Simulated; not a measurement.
**Molecular dynamics, with input and output: CH5Cl2NTi (part 1 of 4)**

CH5Cl2NTi, computed with RKS BLYP/def2-SVP.

It belongs to a series of runs on one base structure; here: dynamics from the highest image of the converged band. Figures and captions count atoms from 1; the log counts them from 0 in places.

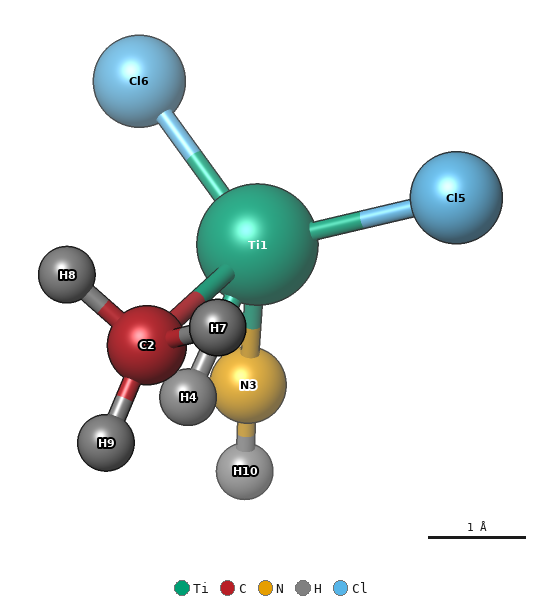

*The input geometry (ball-and-stick view, seen at a tilt; atoms are numbered from 1 in the order of the input). Sticks mark near contacts.*

### Input file
```yaml
crystal:
  periodic: [false, false, false]
  atoms:
    - { symbol: Ti, position_ang: [-0.830068, 0.045409, 0.656743] }
    - { symbol: C, position_ang: [1.186619, 0.426877, -0.250679] }
    - { symbol: "N", position_ang: [-1.133738, -1.064842, -0.633326] }
    - { symbol: H, position_ang: [0.114028, -0.487828, -0.735782] }
    - { symbol: Cl, position_ang: [-2.060132, 1.918083, 0.566844] }
    - { symbol: Cl, position_ang: [-0.580225, -0.924212, 2.664855] }
    - { symbol: H, position_ang: [1.082363, 1.528465, -0.32925] }
    - { symbol: H, position_ang: [1.786327, 0.164687, 0.644691] }
    - { symbol: H, position_ang: [1.736914, 0.072938, -1.144842] }
    - { symbol: H, position_ang: [-1.301989, -1.679577, -1.439154] }
basis:
  gaussian: { orbitals: def2-SVP }
hamiltonian:
  xc: blyp
md:
  timestep: 0.5
  n_steps: 200
  ensemble: nve
  temperature: 100.0
  initial_velocities: maxwell_boltzmann
  seed: 3037
```

Run on 4 threads of Arm Neoverse N1, 16 GiB of memory available, shared host.

Run as:
```bash
dft run input.yaml --threads 4 --pin off --max-ram 5120MiB --backend cpu --events-out ev --progress --plain --runs-dir out
```

### What the program printed
```
Engine: dft, aarch64-unknown-linux-gnu
Functional definition: BLYP
  parameter beta = 0.0042
  parameter a = 0.04918
  parameter b = 0.132
  parameter c = 0.2533
  parameter d = 0.349
  exchange = b88_x(beta = beta)
  correlation = lyp_c(a = a, b = b, c = c, d = d)
1390 factors; their error is unknown
mean field evaluation 1: about -50742.7298 eV, gradient 8.6e1 eV
mean field evaluation 2: about -50520.3051 eV, gradient 3.0e2 eV
mean field evaluation 4: about -50709.8201 eV, gradient 1.7e2 eV
mean field evaluation 8: about -50759.2843 eV, gradient 3.1e-1 eV
mean field -50759.28478797 eV, -1865.3693100789 hartree, gradient 1.6e-5 eV, S^2 0.000000; 0 other end points of the search recorded, 0 dependent functions left out
the calculation of the forces begins
reference -50759.28525305 eV, -1865.3693271704 hartree; 37, 37 occupied and 83, 83 virtual orbitals, 1390 factors
md step     0: t =     0.00 fs  T =   100.0 K  F+E_penalty+E_count = -50759.28478797 eV  E_kin = 0.103408 eV  conserved = -50759.18137997 eV  (55 SCF iters)
these checks for a lower state are left out or cut short: starts, cluster_reference, orbital_swaps, neighbouring_geometries, increment
1390 factors; their error is unknown
mean field evaluation 16: about -50759.2839 eV, gradient 1.7e-1 eV
mean field -50759.28398257 eV, -1865.3692804812 hartree, gradient 1.4e-5 eV, S^2 0.000000; 0 other end points of the search recorded, 0 dependent functions left out
the calculation of the forces begins
reference -50759.28444761 eV, -1865.3692975710 hartree; 37, 37 occupied and 83, 83 virtual orbitals, 1390 factors
md step     1: t =     0.50 fs  T =    99.2 K  F+E_penalty+E_count = -50759.28398257 eV  E_kin = 0.102615 eV  conserved = -50759.18136725 eV  (37 SCF iters)
[... from here on the SCF iterations and repeated set-up lines of each step are left out, up to the last step ...]
md step     2: t =     1.00 fs  T =    97.2 K  F+E_penalty+E_count = -50759.28184500 eV  E_kin = 0.100518 eV  conserved = -50759.18132690 eV  (37 SCF iters)
md step     3: t =     1.50 fs  T =    94.5 K  F+E_penalty+E_count = -50759.27902447 eV  E_kin = 0.097754 eV  conserved = -50759.18127040 eV  (37 SCF iters)
md step     4: t =     2.00 fs  T =    92.1 K  F+E_penalty+E_count = -50759.27642205 eV  E_kin = 0.095207 eV  conserved = -50759.18121498 eV  (37 SCF iters)
md step     5: t =     2.50 fs  T =    90.7 K  F+E_penalty+E_count = -50759.27492835 eV  E_kin = 0.093753 eV  conserved = -50759.18117559 eV  (37 SCF iters)
md step     6: t =     3.00 fs  T =    90.9 K  F+E_penalty+E_count = -50759.27518095 eV  E_kin = 0.094019 eV  conserved = -50759.18116186 eV  (37 SCF iters)
md step     7: t =     3.50 fs  T =    93.1 K  F+E_penalty+E_count = -50759.27742027 eV  E_kin = 0.096247 eV  conserved = -50759.18117335 eV  (37 SCF iters)
md step     8: t =     4.00 fs  T =    97.0 K  F+E_penalty+E_count = -50759.28149901 eV  E_kin = 0.100298 eV  conserved = -50759.18120086 eV  (37 SCF iters)
md step     9: t =     4.50 fs  T =   102.3 K  F+E_penalty+E_count = -50759.28702919 eV  E_kin = 0.105799 eV  conserved = -50759.18123007 eV  (37 SCF iters)
md step    10: t =     5.00 fs  T =   108.7 K  F+E_penalty+E_count = -50759.29360349 eV  E_kin = 0.112355 eV  conserved = -50759.18124894 eV  (36 SCF iters)
md step    11: t =     5.50 fs  T =   115.8 K  F+E_penalty+E_count = -50759.30099411 eV  E_kin = 0.119743 eV  conserved = -50759.18125110 eV  (36 SCF iters)
md step    12: t =     6.00 fs  T =   123.8 K  F+E_penalty+E_count = -50759.30925581 eV  E_kin = 0.128015 eV  conserved = -50759.18124039 eV  (36 SCF iters)
md step    13: t =     6.50 fs  T =   132.9 K  F+E_penalty+E_count = -50759.31868171 eV  E_kin = 0.137452 eV  conserved = -50759.18122959 eV  (36 SCF iters)
md step    14: t =     7.00 fs  T =   143.5 K  F+E_penalty+E_count = -50759.32961463 eV  E_kin = 0.148376 eV  conserved = -50759.18123887 eV  (36 SCF iters)
md step    15: t =     7.50 fs  T =   155.6 K  F+E_penalty+E_count = -50759.34215021 eV  E_kin = 0.160860 eV  conserved = -50759.18129000 eV  (36 SCF iters)
md step    16: t =     8.00 fs  T =   168.7 K  F+E_penalty+E_count = -50759.35581691 eV  E_kin = 0.174418 eV  conserved = -50759.18139855 eV  (36 SCF iters)
md step    17: t =     8.50 fs  T =   181.6 K  F+E_penalty+E_count = -50759.36935656 eV  E_kin = 0.187792 eV  conserved = -50759.18156410 eV  (36 SCF iters)
md step    18: t =     9.00 fs  T =   192.4 K  F+E_penalty+E_count = -50759.38075781 eV  E_kin = 0.198999 eV  conserved = -50759.18175850 eV  (36 SCF iters)
md step    19: t =     9.50 fs  T =   199.0 K  F+E_penalty+E_count = -50759.38769257 eV  E_kin = 0.205770 eV  conserved = -50759.18192305 eV  (36 SCF iters)
md step    20: t =    10.00 fs  T =   199.6 K  F+E_penalty+E_count = -50759.38840236 eV  E_kin = 0.206425 eV  conserved = -50759.18197722 eV  (36 SCF iters)
md step    21: t =    10.50 fs  T =   194.4 K  F+E_penalty+E_count = -50759.38287091 eV  E_kin = 0.201021 eV  conserved = -50759.18185022 eV  (36 SCF iters)
md step    22: t =    11.00 fs  T =   185.9 K  F+E_penalty+E_count = -50759.37378704 eV  E_kin = 0.192253 eV  conserved = -50759.18153372 eV  (36 SCF iters)
md step    23: t =    11.50 fs  T =   179.3 K  F+E_penalty+E_count = -50759.36654151 eV  E_kin = 0.185418 eV  conserved = -50759.18112326 eV  (36 SCF iters)
md step    24: t =    12.00 fs  T =   180.7 K  F+E_penalty+E_count = -50759.36770531 eV  E_kin = 0.186906 eV  conserved = -50759.18079915 eV  (35 SCF iters)
md step    25: t =    12.50 fs  T =   195.0 K  F+E_penalty+E_count = -50759.38232678 eV  E_kin = 0.201597 eV  conserved = -50759.18072963 eV  (34 SCF iters)
md step    26: t =    13.00 fs  T =   222.9 K  F+E_penalty+E_count = -50759.41146892 eV  E_kin = 0.230511 eV  conserved = -50759.18095814 eV  (35 SCF iters)
md step    27: t =    13.50 fs  T =   261.3 K  F+E_penalty+E_count = -50759.45158008 eV  E_kin = 0.270203 eV  conserved = -50759.18137690 eV  (37 SCF iters)
md step    28: t =    14.00 fs  T =   303.9 K  F+E_penalty+E_count = -50759.49607671 eV  E_kin = 0.314268 eV  conserved = -50759.18180841 eV  (36 SCF iters)
md step    29: t =    14.50 fs  T =   344.2 K  F+E_penalty+E_count = -50759.53799590 eV  E_kin = 0.355882 eV  conserved = -50759.18211341 eV  (25 SCF iters)
md step    30: t =    15.00 fs  T =   377.1 K  F+E_penalty+E_count = -50759.57216103 eV  E_kin = 0.389920 eV  conserved = -50759.18224058 eV  (36 SCF iters)
md step    31: t =    15.50 fs  T =   400.2 K  F+E_penalty+E_count = -50759.59608323 eV  E_kin = 0.413873 eV  conserved = -50759.18220984 eV  (36 SCF iters)
md step    32: t =    16.00 fs  T =   413.6 K  F+E_penalty+E_count = -50759.60977401 eV  E_kin = 0.427702 eV  conserved = -50759.18207176 eV  (36 SCF iters)
md step    33: t =    16.50 fs  T =   418.9 K  F+E_penalty+E_count = -50759.61503683 eV  E_kin = 0.433160 eV  conserved = -50759.18187722 eV  (36 SCF iters)
md step    34: t =    17.00 fs  T =   418.8 K  F+E_penalty+E_count = -50759.61469339 eV  E_kin = 0.433028 eV  conserved = -50759.18166583 eV  (36 SCF iters)
md step    35: t =    17.50 fs  T =   416.3 K  F+E_penalty+E_count = -50759.61194743 eV  E_kin = 0.430483 eV  conserved = -50759.18146490 eV  (36 SCF iters)
md step    36: t =    18.00 fs  T =   414.5 K  F+E_penalty+E_count = -50759.60992105 eV  E_kin = 0.428629 eV  conserved = -50759.18129243 eV  (35 SCF iters)
md step    37: t =    18.50 fs  T =   416.0 K  F+E_penalty+E_count = -50759.61133361 eV  E_kin = 0.430173 eV  conserved = -50759.18116011 eV  (35 SCF iters)
md step    38: t =    19.00 fs  T =   422.8 K  F+E_penalty+E_count = -50759.61828473 eV  E_kin = 0.437209 eV  conserved = -50759.18107594 eV  (36 SCF iters)
md step    39: t =    19.50 fs  T =   436.2 K  F+E_penalty+E_count = -50759.63210690 eV  E_kin = 0.451061 eV  conserved = -50759.18104602 eV  (34 SCF iters)
md step    40: t =    20.00 fs  T =   456.6 K  F+E_penalty+E_count = -50759.65325789 eV  E_kin = 0.472181 eV  conserved = -50759.18107722 eV  (34 SCF iters)
md step    41: t =    20.50 fs  T =   483.6 K  F+E_penalty+E_count = -50759.68122245 eV  E_kin = 0.500045 eV  conserved = -50759.18117727 eV  (34 SCF iters)
md step    42: t =    21.00 fs  T =   515.5 K  F+E_penalty+E_count = -50759.71441190 eV  E_kin = 0.533057 eV  conserved = -50759.18135513 eV  (35 SCF iters)
md step    43: t =    21.50 fs  T =   549.7 K  F+E_penalty+E_count = -50759.75007030 eV  E_kin = 0.568455 eV  conserved = -50759.18161513 eV  (35 SCF iters)
md step    44: t =    22.00 fs  T =   582.5 K  F+E_penalty+E_count = -50759.78426053 eV  E_kin = 0.602312 eV  conserved = -50759.18194835 eV  (25 SCF iters)
md step    45: t =    22.50 fs  T =   609.0 K  F+E_penalty+E_count = -50759.81207592 eV  E_kin = 0.629759 eV  conserved = -50759.18231681 eV  (35 SCF iters)
md step    46: t =    23.00 fs  T =   624.4 K  F+E_penalty+E_count = -50759.82831292 eV  E_kin = 0.645679 eV  conserved = -50759.18263349 eV  (35 SCF iters)
md step    47: t =    23.50 fs  T =   624.8 K  F+E_penalty+E_count = -50759.82885482 eV  E_kin = 0.646096 eV  conserved = -50759.18275909 eV  (35 SCF iters)
md step    48: t =    24.00 fs  T =   609.4 K  F+E_penalty+E_count = -50759.81276246 eV  E_kin = 0.630220 eV  conserved = -50759.18254278 eV  (35 SCF iters)
md step    49: t =    24.50 fs  T =   582.6 K  F+E_penalty+E_count = -50759.78438949 eV  E_kin = 0.602460 eV  conserved = -50759.18192941 eV  (35 SCF iters)
md step    50: t =    25.00 fs  T =   553.9 K  F+E_penalty+E_count = -50759.75390890 eV  E_kin = 0.572818 eV  conserved = -50759.18109129 eV  (33 SCF iters)
md step    51: t =    25.50 fs  T =   535.8 K  F+E_penalty+E_count = -50759.73446460 eV  E_kin = 0.554032 eV  conserved = -50759.18043294 eV  (34 SCF iters)
md step    52: t =    26.00 fs  T =   537.4 K  F+E_penalty+E_count = -50759.73610026 eV  E_kin = 0.555747 eV  conserved = -50759.18035276 eV  (34 SCF iters)
md step    53: t =    26.50 fs  T =   560.0 K  F+E_penalty+E_count = -50759.75998216 eV  E_kin = 0.579066 eV  conserved = -50759.18091636 eV  (34 SCF iters)
md step    54: t =    27.00 fs  T =   595.4 K  F+E_penalty+E_count = -50759.79748919 eV  E_kin = 0.615700 eV  conserved = -50759.18178924 eV  (34 SCF iters)
md step    55: t =    27.50 fs  T =   631.1 K  F+E_penalty+E_count = -50759.83508517 eV  E_kin = 0.652572 eV  conserved = -50759.18251352 eV  (35 SCF iters)
md step    56: t =    28.00 fs  T =   655.9 K  F+E_penalty+E_count = -50759.86112474 eV  E_kin = 0.678304 eV  conserved = -50759.18282067 eV  (34 SCF iters)
md step    57: t =    28.50 fs  T =   664.7 K  F+E_penalty+E_count = -50759.87009313 eV  E_kin = 0.687383 eV  conserved = -50759.18271049 eV  (35 SCF iters)
md step    58: t =    29.00 fs  T =   658.1 K  F+E_penalty+E_count = -50759.86291242 eV  E_kin = 0.680573 eV  conserved = -50759.18233939 eV  (35 SCF iters)
md step    59: t =    29.50 fs  T =   641.0 K  F+E_penalty+E_count = -50759.84476857 eV  E_kin = 0.662885 eV  conserved = -50759.18188327 eV  (25 SCF iters)
md step    60: t =    30.00 fs  T =   619.9 K  F+E_penalty+E_count = -50759.82245867 eV  E_kin = 0.640992 eV  conserved = -50759.18146689 eV  (35 SCF iters)
md step    61: t =    30.50 fs  T =   600.8 K  F+E_penalty+E_count = -50759.80239923 eV  E_kin = 0.621245 eV  conserved = -50759.18115392 eV  (34 SCF iters)
md step    62: t =    31.00 fs  T =   588.5 K  F+E_penalty+E_count = -50759.78952732 eV  E_kin = 0.608562 eV  conserved = -50759.18096580 eV  (34 SCF iters)
md step    63: t =    31.50 fs  T =   586.0 K  F+E_penalty+E_count = -50759.78686191 eV  E_kin = 0.605957 eV  conserved = -50759.18090462 eV  (33 SCF iters)
md step    64: t =    32.00 fs  T =   594.2 K  F+E_penalty+E_count = -50759.79540309 eV  E_kin = 0.614435 eV  conserved = -50759.18096859 eV  (34 SCF iters)
md step    65: t =    32.50 fs  T =   612.1 K  F+E_penalty+E_count = -50759.81413681 eV  E_kin = 0.632979 eV  conserved = -50759.18115780 eV  (35 SCF iters)
md step    66: t =    33.00 fs  T =   636.9 K  F+E_penalty+E_count = -50759.84005737 eV  E_kin = 0.658587 eV  conserved = -50759.18146992 eV  (34 SCF iters)
md step    67: t =    33.50 fs  T =   663.8 K  F+E_penalty+E_count = -50759.86827370 eV  E_kin = 0.686388 eV  conserved = -50759.18188529 eV  (35 SCF iters)
md step    68: t =    34.00 fs  T =   686.7 K  F+E_penalty+E_count = -50759.89241987 eV  E_kin = 0.710076 eV  conserved = -50759.18234419 eV  (34 SCF iters)
md step    69: t =    34.50 fs  T =   699.2 K  F+E_penalty+E_count = -50759.90570129 eV  E_kin = 0.722977 eV  conserved = -50759.18272392 eV  (34 SCF iters)
md step    70: t =    35.00 fs  T =   696.3 K  F+E_penalty+E_count = -50759.90286496 eV  E_kin = 0.720022 eV  conserved = -50759.18284270 eV  (34 SCF iters)
md step    71: t =    35.50 fs  T =   677.3 K  F+E_penalty+E_count = -50759.88293902 eV  E_kin = 0.700409 eV  conserved = -50759.18252976 eV  (35 SCF iters)
md step    72: t =    36.00 fs  T =   647.7 K  F+E_penalty+E_count = -50759.85159345 eV  E_kin = 0.669817 eV  conserved = -50759.18177668 eV  (35 SCF iters)
md step    73: t =    36.50 fs  T =   618.9 K  F+E_penalty+E_count = -50759.82090771 eV  E_kin = 0.640033 eV  conserved = -50759.18087449 eV  (35 SCF iters)
md step    74: t =    37.00 fs  T =   603.9 K  F+E_penalty+E_count = -50759.80476833 eV  E_kin = 0.624436 eV  conserved = -50759.18033202 eV  (28 SCF iters)
md step    75: t =    37.50 fs  T =   610.0 K  F+E_penalty+E_count = -50759.81134269 eV  E_kin = 0.630831 eV  conserved = -50759.18051197 eV  (34 SCF iters)
md step    76: t =    38.00 fs  T =   634.9 K  F+E_penalty+E_count = -50759.83787281 eV  E_kin = 0.656570 eV  conserved = -50759.18130307 eV  (34 SCF iters)
md step    77: t =    38.50 fs  T =   667.4 K  F+E_penalty+E_count = -50759.87230967 eV  E_kin = 0.690094 eV  conserved = -50759.18221550 eV  (33 SCF iters)
md step    78: t =    39.00 fs  T =   694.0 K  F+E_penalty+E_count = -50759.90045303 eV  E_kin = 0.717664 eV  conserved = -50759.18278873 eV  (34 SCF iters)
md step    79: t =    39.50 fs  T =   706.0 K  F+E_penalty+E_count = -50759.91288150 eV  E_kin = 0.730013 eV  conserved = -50759.18286891 eV  (35 SCF iters)
md step    80: t =    40.00 fs  T =   701.1 K  F+E_penalty+E_count = -50759.90756342 eV  E_kin = 0.724988 eV  conserved = -50759.18257555 eV  (35 SCF iters)
md step    81: t =    40.50 fs  T =   683.0 K  F+E_penalty+E_count = -50759.88836085 eV  E_kin = 0.706238 eV  conserved = -50759.18212236 eV  (35 SCF iters)
md step    82: t =    41.00 fs  T =   657.8 K  F+E_penalty+E_count = -50759.86191844 eV  E_kin = 0.680239 eV  conserved = -50759.18167979 eV  (34 SCF iters)
md step    83: t =    41.50 fs  T =   632.1 K  F+E_penalty+E_count = -50759.83501198 eV  E_kin = 0.653677 eV  conserved = -50759.18133499 eV  (34 SCF iters)
md step    84: t =    42.00 fs  T =   611.1 K  F+E_penalty+E_count = -50759.81308613 eV  E_kin = 0.631976 eV  conserved = -50759.18110998 eV  (34 SCF iters)
md step    85: t =    42.50 fs  T =   598.4 K  F+E_penalty+E_count = -50759.79978093 eV  E_kin = 0.618783 eV  conserved = -50759.18099821 eV  (34 SCF iters)
md step    86: t =    43.00 fs  T =   595.6 K  F+E_penalty+E_count = -50759.79693536 eV  E_kin = 0.615942 eV  conserved = -50759.18099313 eV  (35 SCF iters)
md step    87: t =    43.50 fs  T =   603.0 K  F+E_penalty+E_count = -50759.80464770 eV  E_kin = 0.623548 eV  conserved = -50759.18109920 eV  (35 SCF iters)
md step    88: t =    44.00 fs  T =   618.8 K  F+E_penalty+E_count = -50759.82121286 eV  E_kin = 0.639885 eV  conserved = -50759.18132830 eV  (34 SCF iters)
md step    89: t =    44.50 fs  T =   639.5 K  F+E_penalty+E_count = -50759.84299301 eV  E_kin = 0.661310 eV  conserved = -50759.18168260 eV  (35 SCF iters)
md step    90: t =    45.00 fs  T =   659.9 K  F+E_penalty+E_count = -50759.86447725 eV  E_kin = 0.682348 eV  conserved = -50759.18212940 eV  (35 SCF iters)
md step    91: t =    45.50 fs  T =   673.4 K  F+E_penalty+E_count = -50759.87891358 eV  E_kin = 0.696341 eV  conserved = -50759.18257213 eV  (27 SCF iters)
md step    92: t =    46.00 fs  T =   674.1 K  F+E_penalty+E_count = -50759.87990167 eV  E_kin = 0.697060 eV  conserved = -50759.18284140 eV  (35 SCF iters)
md step    93: t =    46.50 fs  T =   658.8 K  F+E_penalty+E_count = -50759.86400605 eV  E_kin = 0.681265 eV  conserved = -50759.18274091 eV  (35 SCF iters)
md step    94: t =    47.00 fs  T =   629.9 K  F+E_penalty+E_count = -50759.83359436 eV  E_kin = 0.651416 eV  conserved = -50759.18217808 eV  (35 SCF iters)
md step    95: t =    47.50 fs  T =   596.3 K  F+E_penalty+E_count = -50759.79792820 eV  E_kin = 0.616604 eV  conserved = -50759.18132467 eV  (35 SCF iters)
md step    96: t =    48.00 fs  T =   570.2 K  F+E_penalty+E_count = -50759.77029647 eV  E_kin = 0.589670 eV  conserved = -50759.18062675 eV  (35 SCF iters)
md step    97: t =    48.50 fs  T =   561.7 K  F+E_penalty+E_count = -50759.76131394 eV  E_kin = 0.580791 eV  conserved = -50759.18052285 eV  (35 SCF iters)
md step    98: t =    49.00 fs  T =   572.0 K  F+E_penalty+E_count = -50759.77254601 eV  E_kin = 0.591478 eV  conserved = -50759.18106752 eV  (34 SCF iters)
md step    99: t =    49.50 fs  T =   593.6 K  F+E_penalty+E_count = -50759.79572118 eV  E_kin = 0.613841 eV  conserved = -50759.18188064 eV  (34 SCF iters)
md step   100: t =    50.00 fs  T =   614.8 K  F+E_penalty+E_count = -50759.81822980 eV  E_kin = 0.635742 eV  conserved = -50759.18248822 eV  (34 SCF iters)
md step   101: t =    50.50 fs  T =   626.2 K  F+E_penalty+E_count = -50759.83016642 eV  E_kin = 0.647503 eV  conserved = -50759.18266323 eV  (34 SCF iters)
md step   102: t =    51.00 fs  T =   624.2 K  F+E_penalty+E_count = -50759.82798109 eV  E_kin = 0.645508 eV  conserved = -50759.18247296 eV  (35 SCF iters)
md step   103: t =    51.50 fs  T =   610.9 K  F+E_penalty+E_count = -50759.81380322 eV  E_kin = 0.631686 eV  conserved = -50759.18211675 eV  (34 SCF iters)
md step   104: t =    52.00 fs  T =   590.7 K  F+E_penalty+E_count = -50759.79261684 eV  E_kin = 0.610852 eV  conserved = -50759.18176517 eV  (34 SCF iters)
```

Timing: the BLYP/def2-SVP dynamics run behind this (10 atoms in its input) took 9.8 min (wall time) on 4 threads of Arm Neoverse N1. The machine was shared, so the time is rough. The program was a development build.
